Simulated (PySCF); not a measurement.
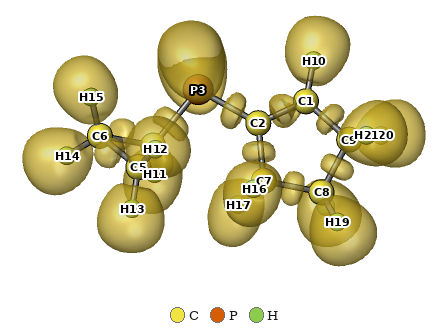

The picture shows: C8H12P (SMILES C1=C([P-]C2CC2)CCC1) (charge −1). Isosurface of the ELF at 0.8 (yellow), seen at a tilt. Core shells and regions of very low density are left out.

Geometry: GFN2-xTB.

Method: PBE0/pcSseg-1, SCF density, gas phase, non-relativistic in PySCF.

```json
{"atom": "C", "x (Å)": "1.7352", "y (Å)": "0.3580", "z (Å)": "-1.4099"}
{"atom": "C", "x (Å)": "0.5785", "y (Å)": "0.0547", "z (Å)": "-0.7859"}
{"atom": "P", "x (Å)": "-1.0266", "y (Å)": "0.0481", "z (Å)": "-1.5363"}
{"atom": "C", "x (Å)": "-2.0350", "y (Å)": "-0.4830", "z (Å)": "-0.0733"}
{"atom": "C", "x (Å)": "-2.4808", "y (Å)": "0.4898", "z (Å)": "0.9813"}
{"atom": "C", "x (Å)": "-3.4690", "y (Å)": "-0.0575", "z (Å)": "0.0014"}
{"atom": "C", "x (Å)": "0.8537", "y (Å)": "-0.2273", "z (Å)": "0.6744"}
{"atom": "C", "x (Å)": "2.3776", "y (Å)": "-0.3920", "z (Å)": "0.7469"}
{"atom": "C", "x (Å)": "2.9196", "y (Å)": "0.3390", "z (Å)": "-0.4873"}
{"atom": "H", "x (Å)": "1.8316", "y (Å)": "0.6322", "z (Å)": "-2.4470"}
{"atom": "H", "x (Å)": "-1.8362", "y (Å)": "-1.4967", "z (Å)": "0.2741"}
{"atom": "H", "x (Å)": "-2.1849", "y (Å)": "1.5231", "z (Å)": "0.8703"}
{"atom": "H", "x (Å)": "-2.5379", "y (Å)": "0.1558", "z (Å)": "2.0118"}
{"atom": "H", "x (Å)": "-4.2103", "y (Å)": "-0.7660", "z (Å)": "0.3543"}
{"atom": "H", "x (Å)": "-3.8339", "y (Å)": "0.6082", "z (Å)": "-0.7675"}
{"atom": "H", "x (Å)": "0.5161", "y (Å)": "0.6192", "z (Å)": "1.2815"}
{"atom": "H", "x (Å)": "0.3328", "y (Å)": "-1.1162", "z (Å)": "1.0342"}
{"atom": "H", "x (Å)": "2.6305", "y (Å)": "-1.4536", "z (Å)": "0.6801"}
{"atom": "H", "x (Å)": "2.7933", "y (Å)": "-0.0060", "z (Å)": "1.6821"}
{"atom": "H", "x (Å)": "3.7909", "y (Å)": "-0.1722", "z (Å)": "-0.9172"}
{"atom": "H", "x (Å)": "3.2457", "y (Å)": "1.3592", "z (Å)": "-0.2274"}
```

Identify the bonds, lone pairs and shells in this picture.

Answer. At this value the surface marks out eight regions between bonded C–C atoms (shared pairs), two regions between bonded C–P atoms (shared pairs), twelve regions around hydrogen nuclei and one lobe on P, pointing away from the bonds (lone pairs).

Values along some short contacts:
C–C (1.35 Å): the ELF peaks at about 0.90 between the atoms (a covalent bond). C–P (1.77 Å): the ELF peaks at about 0.95 between the atoms: a covalent bond.

Timing: the PBE0/pcSseg-1 NMR shielding run behind this (21 atoms in its input) needed 2.5 min of wall time on one thread (processor not recorded).
